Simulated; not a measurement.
# C12H14Mo (MoCp2(C2H4)) (triplet): what the fields show

```yaml
atoms:
  - { symbol: Mo, position_ang: [0.2021, -0.0107, -0.0231] }
  - { symbol: C, position_ang: [-1.7280, 0.7796, 1.6293] }
  - { symbol: C, position_ang: [-0.3939, 1.2434, 1.9259] }
  - { symbol: C, position_ang: [0.4029, 0.1024, 2.2634] }
  - { symbol: C, position_ang: [-0.3969, -1.0636, 2.0400] }
  - { symbol: C, position_ang: [-1.7291, -0.6271, 1.6965] }
  - { symbol: H, position_ang: [-2.5747, 1.4153, 1.3398] }
  - { symbol: H, position_ang: [-0.0744, 2.2908, 1.9980] }
  - { symbol: H, position_ang: [1.4356, 0.1195, 2.6327] }
  - { symbol: H, position_ang: [-0.0806, -2.0999, 2.2144] }
  - { symbol: H, position_ang: [-2.5775, -1.2864, 1.4715] }
  - { symbol: C, position_ang: [0.4354, -0.1484, -2.3282] }
  - { symbol: C, position_ang: [-0.3072, 1.0494, -2.0831] }
  - { symbol: C, position_ang: [-1.6244, 0.6667, -1.6427] }
  - { symbol: C, position_ang: [-1.6731, -0.7435, -1.5670] }
  - { symbol: C, position_ang: [-0.3846, -1.2590, -1.9544] }
  - { symbol: H, position_ang: [1.4610, -0.2046, -2.7132] }
  - { symbol: H, position_ang: [0.0429, 2.0722, -2.2692] }
  - { symbol: H, position_ang: [-2.4343, 1.3572, -1.3760] }
  - { symbol: H, position_ang: [-2.5272, -1.3438, -1.2298] }
  - { symbol: H, position_ang: [-0.1031, -2.3171, -2.0245] }
  - { symbol: C, position_ang: [2.2178, 0.7322, -0.0404] }
  - { symbol: C, position_ang: [2.2239, -0.7319, 0.0359] }
  - { symbol: H, position_ang: [2.5507, 1.2133, -0.9789] }
  - { symbol: H, position_ang: [2.5313, 1.3112, 0.8484] }
  - { symbol: H, position_ang: [2.5407, -1.2117, 0.9808] }
  - { symbol: H, position_ang: [2.5646, -1.3057, -0.8461] }
```

Geometry: PBE-D4/def2-SVP; core potentials replace the inner electrons of Mo.

Theory: UKS PBE0-D4/def2-TZVP.

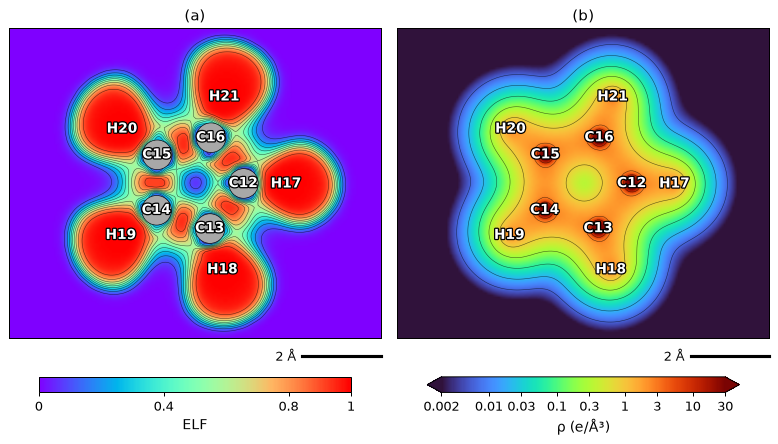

Figure 1. (a) electron localisation function; (b) electron density on the plane of atoms C12, C16 and H21. Grey discs cover the atomic cores in the ELF map.

Read the bonding off the picture.

The section cuts through C and H sites.
C–C (1.43 Å): the density is about 2 e/Å³ at the midpoint; the ELF peaks at about 0.95 between the atoms (localised, covalent bonding).
C–H (1.10 Å): ρ is about 2 e/Å³ halfway; the ELF climbs to about 1 towards the hydrogen, as it does in any bond to H (an ordinary covalent bond to hydrogen).
C–C (1.44 Å): ρ is about 1.9 e/Å³ halfway; the ELF peaks at about 0.95 between the atoms (localised, covalent bonding).

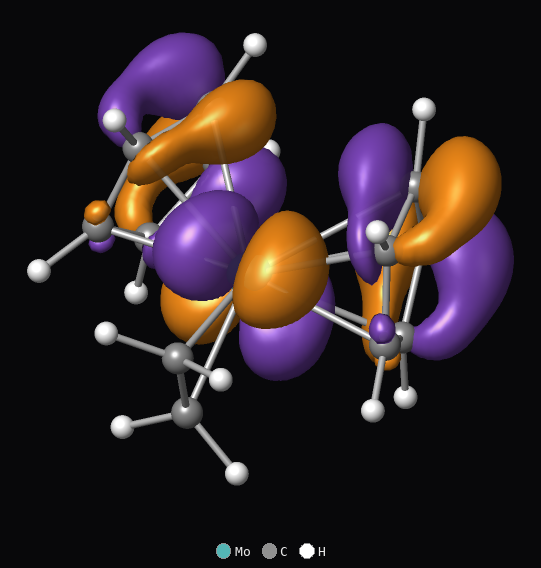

Figure 2. The LUMO (α) at ±0.1 Å⁻³ᐟ² (orange and purple are the two phases), seen at a tilt.

Where does this orbital lie, and at what energy?

Its weight (Hirshfeld) is mainly on Mo1 (about 45 %), C6 (about 10 %), C2 (about 10 %), C14 (about 5 %) and C15 (about 5 %). Its energy is −0.76 eV.

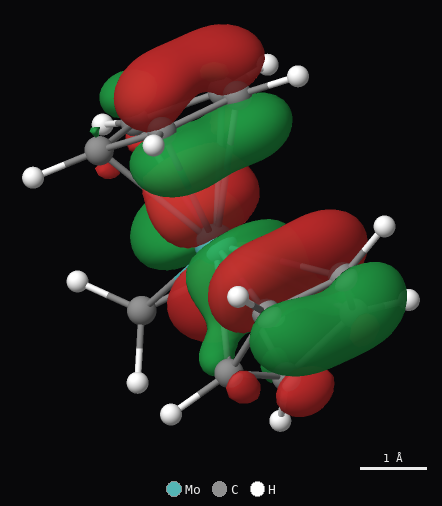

Figure 3. The HOMO (α) at ±0.1 Å⁻³ᐟ² (green and red are the two phases), seen at an oblique angle.

Where does this orbital lie, and at what energy?

It lies mainly on Mo1 (about 45 %), C2 (about 10 %), C6 (about 10 %), C15 (about 10 %) and C14 (about 5 %). Its energy is −4.30 eV.

Timing: the PBE0-D4/def2-TZVP single point behind this (27 atoms in its input) took 3.9 s of wall time on one NVIDIA H100 GPU, with 2 threads of AMD EPYC 7R13. Command: `dft run in.yaml --threads 2 --pin off --events-out ev --progress --plain --max-ram 22528MiB --backend cuda --devices 0, --max-vram 18GiB`. The host and GPU were shared, so the time is rough. The program was a development build.
